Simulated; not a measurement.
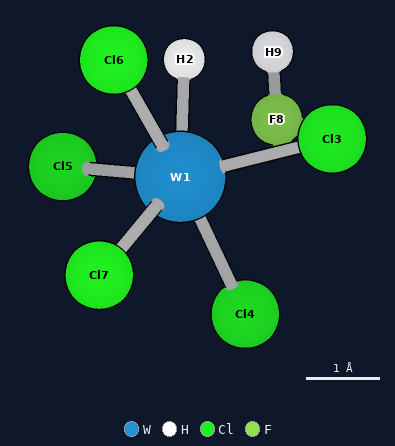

*The input geometry (ball-and-stick view, seen at a tilt; atoms are numbered from 1 in the order of the input). Sticks mark near contacts.*

Bond lengths as drawn: Cl–W 2.29 to 2.43 Å, F–H 0.94 Å and H–W 1.69 Å.

# Run report: WH2Cl5F, nudged elastic band

WH2Cl5F, computed with RKS PBE/def2-SVP.

It belongs to a series of runs on one base structure; here: band between the two ends. Figures and captions count atoms from 1; the log counts them from 0 in places.

The program's output:
```
Engine: dft, aarch64-unknown-linux-gnu
Functional definition: PBE
  parameter kappa = 0.804
  parameter beta = 0.06672455060314922
  exchange = pbe_x(kappa = kappa, mu = beta*pi^2/3)
  correlation = pbe_c(beta = beta)
1546 factors; their error is unknown
mean field evaluation 1: about -67141.4961 eV, gradient 4.0e1 eV
mean field evaluation 2: about -66991.2951 eV, gradient 2.2e2 eV
mean field evaluation 4: about -67144.0982 eV, gradient 1.6e1 eV
mean field evaluation 8: about -67144.9468 eV, gradient 5.9e-1 eV
mean field evaluation 16: about -67144.8489 eV, gradient 4.1e-3 eV
mean field -67144.84892982 eV, -2467.5276857578 hartree, gradient 6.8e-5 eV, S^2 0.000000; 1 other end points of the search recorded, 0 dependent functions left out
the calculation of the forces begins
reference -67144.84900198 eV, -2467.5276884094 hartree; 55, 55 occupied and 91, 91 virtual orbitals, 1546 factors
1546 factors; their error is unknown
mean field evaluation 32: about -67146.0049 eV, gradient 6.3e0 eV
mean field -67146.03213678 eV, -2467.5711678114 hartree, gradient 7.1e-5 eV, S^2 0.000000; 0 other end points of the search recorded, 0 dependent functions left out
[... from here on the field's lines of each further geometry are left out, up to the last ...]
NEB iter   1: max|band force component| = 6.860e0 eV/Å  barrier→ = 7.2313 eV  barrier← = 8.4145 eV  Δτ_max = 0.2000 Å  (945 SCF iters)
NEB iter   2: max|band force component| = 4.220e0 eV/Å  barrier→ = 4.0214 eV  barrier← = 5.2046 eV  Δτ_max = 0.2000 Å  (354 SCF iters)
NEB iter   3: max|band force component| = 2.553e0 eV/Å  barrier→ = 2.4892 eV  barrier← = 3.6724 eV  Δτ_max = 0.1931 Å  (293 SCF iters)
NEB iter   4: max|band force component| = 1.768e0 eV/Å  barrier→ = 1.3965 eV  barrier← = 2.5797 eV  Δτ_max = 0.1903 Å  (290 SCF iters)
NEB iter   5: max|band force component| = 1.725e0 eV/Å  barrier→ = 0.9336 eV  barrier← = 2.1168 eV  Δτ_max = 0.1931 Å  (275 SCF iters)
NEB iter   6: max|band force component| = 1.185e0 eV/Å  barrier→ = 0.7895 eV  barrier← = 1.9727 eV  Δτ_max = 0.1906 Å  (263 SCF iters)
NEB iter   7: max|band force component| = 5.312e-1 eV/Å  barrier→ = 0.7279 eV  barrier← = 1.9111 eV  Δτ_max = 0.2000 Å  (266 SCF iters)
NEB iter   8: max|band force component| = 8.862e-1 eV/Å  barrier→ = 0.6425 eV  barrier← = 1.8257 eV  Δτ_max = 0.1003 Å  (257 SCF iters)
NEB iter   9: max|band force component| = 8.170e-1 eV/Å  barrier→ = 0.5818 eV  barrier← = 1.7650 eV  Δτ_max = 0.1004 Å  (260 SCF iters)
NEB iter  10: max|band force component| = 8.567e-1 eV/Å  barrier→ = 0.5146 eV  barrier← = 1.6978 eV  Δτ_max = 0.0997 Å  (268 SCF iters)
NEB iter  11: max|band force component| = 7.047e-1 eV/Å  barrier→ = 0.3966 eV  barrier← = 1.5798 eV  Δτ_max = 0.0995 Å  (261 SCF iters)
NEB iter  12: max|band force component| = 7.174e-1 eV/Å  barrier→ = 0.2660 eV  barrier← = 1.4492 eV  Δτ_max = 0.1971 Å  (266 SCF iters)
NEB iter  13: max|band force component| = 6.340e-1 eV/Å  barrier→ = 0.1612 eV  barrier← = 1.3444 eV  Δτ_max = 0.2000 Å  (263 SCF iters)
NEB iter  14: max|band force component| = 5.573e-1 eV/Å  barrier→ = 0.3801 eV  barrier← = 1.5633 eV  Δτ_max = 0.1833 Å  (271 SCF iters)
NEB iter  15: max|band force component| = 4.213e-1 eV/Å  barrier→ = 0.3339 eV  barrier← = 1.5171 eV  CI = image 2  Δτ_max = 0.1320 Å  (249 SCF iters)
NEB iter  16: max|band force component| = 3.282e-1 eV/Å  barrier→ = 0.4366 eV  barrier← = 1.6198 eV  CI = image 2  Δτ_max = 0.0662 Å  (243 SCF iters)
NEB iter  17: max|band force component| = 2.153e-1 eV/Å  barrier→ = 0.4098 eV  barrier← = 1.5930 eV  CI = image 2  Δτ_max = 0.0657 Å  (233 SCF iters)
NEB iter  18: max|band force component| = 1.307e-1 eV/Å  barrier→ = 0.3925 eV  barrier← = 1.5757 eV  CI = image 2  Δτ_max = 0.0822 Å  (231 SCF iters)
NEB iter  19: max|band force component| = 9.764e-2 eV/Å  barrier→ = 0.3893 eV  barrier← = 1.5725 eV  CI = image 2  Δτ_max = 0.0585 Å  (230 SCF iters)
NEB iter  20: max|band force component| = 6.545e-2 eV/Å  barrier→ = 0.3888 eV  barrier← = 1.5720 eV  CI = image 2  Δτ_max = 0.1055 Å  (231 SCF iters)
the calculation of the forces begins
reference -67146.03063343 eV, -2467.5711125644 hartree; 55, 55 occupied and 91, 91 virtual orbitals, 1546 factors
1546 factors; their error is unknown
mean field -67144.46042405 eV, -2467.5134084339 hartree, gradient 1.0e-5 eV, S^2 0.000000; 2 other end points of the search recorded, 0 dependent functions left out
the calculation of the forces begins
reference -67144.46049715 eV, -2467.5134111205 hartree; 55, 55 occupied and 91, 91 virtual orbitals, 1546 factors
NEB iter  21: max|band force component| = 4.145e-2 eV/Å  barrier→ = 0.3885 eV  barrier← = 1.5717 eV  CI = image 2  Δτ_max = 0.0000 Å  (523 SCF iters)
```

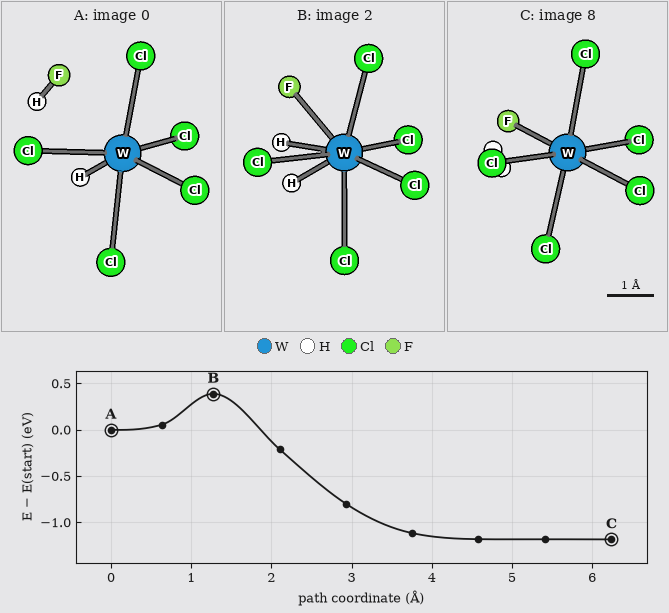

*Images of the last band (counted from 0; ball-and-stick, seen at a tilt) above the energy along the path; the line is a cubic interpolation that uses the forces.*

The highest image is number 2, 0.389 eV above the start and 1.572 eV above the end (the climbing image); the end lies 1.183 eV below the start. The path is 6.24 Å long. The band converged in 21 iterations.

```
Total energy: -67144.46049715 eV, -2467.5134111205 hartree
Atom 0 at     0.154131     0.264750    -0.087460 Å, force     0.021340     0.005258     0.009102 eV/Å
Atom 1 at     0.527990    -0.503525     1.603075 Å, force    -0.001493    -0.009337    -0.006336 eV/Å
Atom 2 at     2.443331     0.099916    -0.297191 Å, force    -0.008566    -0.008705     0.006369 eV/Å
Atom 3 at     0.090813     2.393357    -1.020958 Å, force    -0.008745    -0.003090     0.003096 eV/Å
Atom 4 at    -1.953147     0.454926     0.822049 Å, force    -0.007611     0.013987     0.008080 eV/Å
Atom 5 at    -0.001663    -2.129470     0.108539 Å, force     0.014789     0.003704    -0.004819 eV/Å
Atom 6 at    -0.436631    -0.338722    -2.247140 Å, force    -0.003364    -0.002140    -0.009734 eV/Å
Atom 7 at     0.670069     1.626166     1.506987 Å, force    -0.000144     0.006704    -0.018759 eV/Å
Atom 8 at     0.663107     0.380702     1.849000 Å, force    -0.006207    -0.006381     0.013001 eV/Å
Dipole moment:     0.028263    -0.060214     0.131689 e Å
this run last wrote the band of iteration 21 to [file]
```

The last band as extended XYZ (Å, eV, eV/Å):
```
9
Properties=species:S:1:pos:R:3:forces:R:3 image=0 energy=-67144.84893
W     0.1006    0.1114   -0.2907    0.0106   0.0089  -0.0227
H     0.3252   -0.5557    1.2431    0.0127  -0.0113   0.0107
Cl    2.4003    0.0784   -0.2456   -0.0161   0.0251  -0.0050
Cl    0.1912    2.3181   -1.0201    0.0051  -0.0219   0.0176
Cl   -1.9133    0.4831    0.7422   -0.0024  -0.0024   0.0025
Cl    0.1210   -2.3107   -0.1364   -0.0191   0.0040   0.0286
Cl   -0.6961   -0.5045   -2.3627    0.0053   0.0036  -0.0278
F     0.7346    1.6354    1.8188    0.0074  -0.0193   0.0154
H     0.8944    0.9925    2.4884   -0.0035   0.0135  -0.0193
9
Properties=species:S:1:pos:R:3:forces:R:3 image=1 energy=-67144.79252
W     0.1164    0.1780   -0.2083   -0.0111  -0.0355  -0.0404
H     0.4577   -0.5178    1.3336   -0.0333  -0.0054  -0.1292
Cl    2.4117    0.1311   -0.2891   -0.0157   0.0162   0.0083
Cl    0.0950    2.3700   -0.9828    0.0025  -0.0190   0.0208
Cl   -1.9159    0.4817    0.8175    0.0145   0.0135  -0.0022
Cl   -0.0261   -2.2388    0.0286   -0.0111  -0.0499  -0.0356
Cl   -0.4700   -0.4743   -2.3301   -0.0182  -0.0611  -0.0478
F     0.7293    1.6049    1.7494    0.0361  -0.0450   0.1225
H     0.7599    0.7134    2.1181    0.0363   0.1861   0.1035
9
Properties=species:S:1:pos:R:3:forces:R:3 image=2 energy=-67144.46042
W     0.1541    0.2647   -0.0875    0.0213   0.0053   0.0091
H     0.5280   -0.5035    1.6031   -0.0015  -0.0093  -0.0063
Cl    2.4433    0.0999   -0.2972   -0.0086  -0.0087   0.0064
Cl    0.0908    2.3934   -1.0210   -0.0087  -0.0031   0.0031
Cl   -1.9531    0.4549    0.8220   -0.0076   0.0140   0.0081
Cl   -0.0017   -2.1295    0.1085    0.0148   0.0037  -0.0048
Cl   -0.4366   -0.3387   -2.2471   -0.0034  -0.0021  -0.0097
F     0.6701    1.6262    1.5070   -0.0001   0.0067  -0.0188
H     0.6631    0.3807    1.8490   -0.0062  -0.0064   0.0130
9
Properties=species:S:1:pos:R:3:forces:R:3 image=3 energy=-67145.05899
W     0.1476    0.3906   -0.1660   -0.0109   0.1253  -0.0946
H     0.6055   -0.6532    2.0252    0.0888  -0.1851   0.4252
Cl    2.4246    0.0709   -0.3543   -0.0154   0.0090  -0.0607
Cl    0.0706    2.4409   -1.2749   -0.0529   0.0760  -0.2324
Cl   -1.9652    0.5066    0.7531   -0.0189   0.0130  -0.0614
Cl   -0.0117   -1.9645    0.1436    0.0230   0.1682   0.0019
Cl   -0.4575   -0.2830   -2.3145   -0.0121   0.0929  -0.0770
F     0.6152    1.6618    1.1919   -0.0719   0.0266  -0.3036
H     0.7290    0.0779    2.2326    0.0703  -0.3260   0.4027
9
Properties=species:S:1:pos:R:3:forces:R:3 image=4 energy=-67145.64586
W     0.0976    0.4316   -0.3627   -0.0288   0.0394  -0.1334
H     0.7240   -0.7362    2.4727    0.0682  -0.0882   0.3017
Cl    2.3772    0.1054   -0.5880   -0.0279   0.0553  -0.1641
Cl    0.0594    2.5023   -1.4165   -0.0065   0.0647  -0.0653
Cl   -2.0311    0.6031    0.5284   -0.0398   0.0468  -0.1605
Cl    0.0106   -1.8124    0.2918    0.0219   0.1104   0.0652
Cl   -0.5129   -0.3286   -2.4555   -0.0332  -0.0046  -0.1146
F     0.5947    1.4799    1.1305   -0.0231  -0.1446  -0.0163
H     0.8386    0.0030    2.6362    0.0693  -0.0792   0.2872
9
Properties=species:S:1:pos:R:3:forces:R:3 image=5 energy=-67145.96387
W     0.0831    0.4443   -0.5053   -0.0068  -0.0057  -0.0267
H     0.7678   -0.7827    2.9305    0.0209  -0.0172   0.1060
Cl    2.3621    0.1693   -0.8304   -0.0063   0.0238  -0.0810
Cl    0.1246    2.5466   -1.4841    0.0047   0.0271   0.0037
Cl   -2.1302    0.7061    0.1334   -0.0228   0.0212  -0.0778
Cl    0.0287   -1.6837    0.4208    0.0050   0.0384   0.0179
Cl   -0.4635   -0.4199   -2.5703   -0.0106  -0.0201  -0.0319
F     0.5315    1.2932    1.1172   -0.0023  -0.0447   0.0131
H     0.8539   -0.0252    3.0252    0.0182  -0.0229   0.0766
9
Properties=species:S:1:pos:R:3:forces:R:3 image=6 energy=-67146.02986
W     0.1039    0.4468   -0.6512   -0.0048  -0.0031  -0.0055
H     0.6930   -0.7899    3.5322    0.0025   0.0002   0.0183
Cl    2.3680    0.1799   -1.0748    0.0067  -0.0066   0.0108
Cl    0.1860    2.5854   -1.5457   -0.0124   0.0019   0.0006
Cl   -2.1299    0.7504   -0.1064    0.0030   0.0127  -0.0146
Cl    0.0438   -1.6477    0.3402    0.0138   0.0004  -0.0100
Cl   -0.4438   -0.4379   -2.7079   -0.0124  -0.0005   0.0025
F     0.5588    1.1941    1.0188    0.0037  -0.0023   0.0040
H     0.7783   -0.0331    3.4317   -0.0001  -0.0026  -0.0060
9
Properties=species:S:1:pos:R:3:forces:R:3 image=7 energy=-67146.03056
W     0.1925    0.4170   -0.7322    0.0127   0.0020   0.0125
H     0.3367   -0.6083    3.9799    0.0019   0.0091  -0.0043
Cl    2.4115    0.1850   -1.3648    0.0023   0.0403  -0.0152
Cl    0.1616    2.5824   -1.5620    0.0424  -0.0005  -0.0088
Cl   -1.9866    0.6910    0.0106   -0.0007  -0.0369   0.0160
Cl    0.2576   -1.7027    0.2031   -0.0411   0.0052   0.0086
Cl   -0.5313   -0.4233   -2.7522   -0.0043  -0.0057   0.0028
F     0.7928    1.1139    0.9152   -0.0152  -0.0103  -0.0010
H     0.5233   -0.0069    3.5393    0.0020  -0.0031  -0.0107
9
Properties=species:S:1:pos:R:3:forces:R:3 image=8 energy=-67146.03214
W     0.2618    0.3461   -0.6902   -0.0007  -0.0009  -0.0011
H    -0.0069   -0.2802    3.8558    0.0206   0.0216  -0.0182
Cl    2.4057    0.2250   -1.5663    0.0001  -0.0015   0.0007
Cl    0.1083    2.5556   -1.3776    0.0000   0.0035   0.0012
Cl   -1.8318    0.5085    0.2911   -0.0010  -0.0012  -0.0007
Cl    0.4653   -1.8224    0.1027   -0.0014  -0.0001  -0.0033
Cl   -0.6544   -0.3952   -2.6703    0.0025  -0.0009  -0.0004
F     1.0150    0.9573    0.9284   -0.0022  -0.0013   0.0011
H     0.3949    0.1534    3.3634   -0.0178  -0.0191   0.0207
```

This output came from the following input.

The input:
```yaml
crystal:
  periodic: [false, false, false]
  atoms:
    - { symbol: W, position_ang: [0.100619, 0.11144, -0.290742] }
    - { symbol: H, position_ang: [0.325193, -0.555651, 1.243084] }
    - { symbol: Cl, position_ang: [2.400308, 0.078414, -0.245628] }
    - { symbol: Cl, position_ang: [0.191214, 2.318131, -1.020129] }
    - { symbol: Cl, position_ang: [-1.91328, 0.483117, 0.742199] }
    - { symbol: Cl, position_ang: [0.121011, -2.310672, -0.136362] }
    - { symbol: Cl, position_ang: [-0.69611, -0.504514, -2.36267] }
    - { symbol: F, position_ang: [0.734644, 1.635366, 1.818766] }
    - { symbol: H, position_ang: [0.894402, 0.992469, 2.488383] }
basis:
  gaussian: { orbitals: def2-SVP }
hamiltonian:
  xc: pbe
neb:
  order_check: false
  images: 7
  f_tol: 0.05
  max_iterations: 60
  final_atoms:
    - { symbol: W, position_ang: [0.26179255, 0.34610104, -0.69018453] }
    - { symbol: H, position_ang: [-0.00688869, -0.28021877, 3.85579615] }
    - { symbol: Cl, position_ang: [2.40568091, 0.22498478, -1.56629331] }
    - { symbol: Cl, position_ang: [0.1082683, 2.55561273, -1.37761204] }
    - { symbol: Cl, position_ang: [-1.83176701, 0.50849974, 0.29110619] }
    - { symbol: Cl, position_ang: [0.46532276, -1.82241881, 0.10269649] }
    - { symbol: Cl, position_ang: [-0.6543882, -0.39517267, -2.67034811] }
    - { symbol: F, position_ang: [1.01504424, 0.9573148, 0.9283775] }
    - { symbol: H, position_ang: [0.39493615, 0.15339717, 3.36336267] }
  initial_path:
    images:
      - { positions_ang: [[0.100619, 0.11144, -0.290742], [0.325193, -0.555651, 1.243084], [2.400308, 0.078414, -0.245628], [0.191214, 2.318131, -1.020129], [-1.91328, 0.483117, 0.742199], [0.121011, -2.310672, -0.136362], [-0.69611, -0.504514, -2.36267], [0.734644, 1.635366, 1.818766], [0.894402, 0.992469, 2.488383]] }
      - { positions_ang: [[0.07051905, 0.08202991, -0.21112509], [0.28946614, -0.41128725, 1.45422529], [2.38987933, 0.06443393, -0.23571324], [0.1305363, 2.33445041, -0.76550915], [-2.03449874, 0.35361414, 0.6220043], [0.09374204, -2.33195634, -0.08799628], [-0.58535362, -0.38801898, -2.35966255], [0.90920502, 1.59942276, 1.50059479], [0.89450548, 0.94541141, 2.32008293]] }
      - { positions_ang: [[0.04041909, 0.05261982, -0.13150818], [0.25373927, -0.26692349, 1.66536658], [2.37945066, 0.05045385, -0.22579848], [0.06985861, 2.35076982, -0.51088931], [-2.15571747, 0.22411129, 0.50180961], [0.06647308, -2.35324068, -0.03963056], [-0.47459724, -0.27152395, -2.35665509], [1.08376604, 1.56347953, 1.18242357], [0.89460897, 0.89835382, 2.15178286]] }
      - { positions_ang: [[0.01031914, 0.02320973, -0.05189128], [0.21801241, -0.12255974, 1.87650787], [2.36902199, 0.03647378, -0.21588371], [0.00918091, 2.36708923, -0.25626946], [-2.27693621, 0.09460843, 0.38161491], [0.03920412, -2.37452502, 0.00873516], [-0.36384087, -0.15502893, -2.35364764], [1.25832705, 1.52753629, 0.86425236], [0.89471245, 0.85129623, 1.9834828]] }
      - { positions_ang: [[-0.01978081, -0.00620036, 0.02772563], [0.18228555, 0.02180401, 2.08764916], [2.35859331, 0.02249371, -0.20596895], [-0.05149678, 2.38340865, -0.00164962], [-2.39815494, -0.03489443, 0.26142021], [0.01193515, -2.39580936, 0.05710088], [-0.25308449, -0.03853391, -2.35064018], [1.43288807, 1.49159305, 0.54608115], [0.89481594, 0.80423863, 1.81518273]] }
      - { positions_ang: [[0.05061253, 0.08187499, -0.15175191], [0.13499199, -0.05370168, 2.52968591], [2.37036521, 0.07311648, -0.54605004], [-0.01155551, 2.42645967, -0.34564022], [-2.25655796, 0.10095412, 0.26884171], [0.12528206, -2.25246173, 0.06849978], [-0.35341042, -0.1276936, -2.43056716], [1.32842711, 1.35802349, 0.64165523], [0.76984599, 0.64152827, 2.20222771]] }
      - { positions_ang: [[0.12100587, 0.16995034, -0.33122945], [0.08769843, -0.12920738, 2.97172265], [2.38213711, 0.12373925, -0.88613113], [0.02838576, 2.46951069, -0.68963083], [-2.11496098, 0.23680266, 0.2762632], [0.23862896, -2.10911409, 0.07989868], [-0.45373635, -0.21685329, -2.51049415], [1.22396615, 1.22445392, 0.73722932], [0.64487604, 0.4788179, 2.5892727]] }
      - { positions_ang: [[0.19139921, 0.25802569, -0.51070699], [0.04040487, -0.20471308, 3.4137594], [2.39390901, 0.17436201, -1.22621222], [0.06832703, 2.51256171, -1.03362143], [-1.973364, 0.3726512, 0.28368469], [0.35197586, -1.96576645, 0.09129759], [-0.55406228, -0.30601298, -2.59042113], [1.11950519, 1.09088436, 0.83280341], [0.5199061, 0.31610753, 2.97631768]] }
      - { positions_ang: [[0.26179255, 0.34610104, -0.69018453], [-0.00688869, -0.28021877, 3.85579615], [2.40568091, 0.22498478, -1.56629331], [0.1082683, 2.55561273, -1.37761204], [-1.83176701, 0.50849974, 0.29110619], [0.46532276, -1.82241881, 0.10269649], [-0.6543882, -0.39517267, -2.67034811], [1.01504424, 0.9573148, 0.9283775], [0.39493615, 0.15339717, 3.36336267]] }
```

Command:
```bash
dft run input.yaml --threads 4 --pin off --max-ram 5120MiB --backend cpu --events-out ev --progress --plain --runs-dir out
```

Results in brief:

| quantity | value |
| --- | --- |
| outcome | converged |
| highest image above the start | 0.389 eV |
| highest image above the end | 1.572 eV |
| hardware | 4 threads of Arm Neoverse V2, 24 GiB of memory available, shared host |
| wall time | 5.9 min (CPU time 23 min) |
| peak memory | 0.42 GiB |

Whether the highest image is a saddle point, and of what order, was not checked.
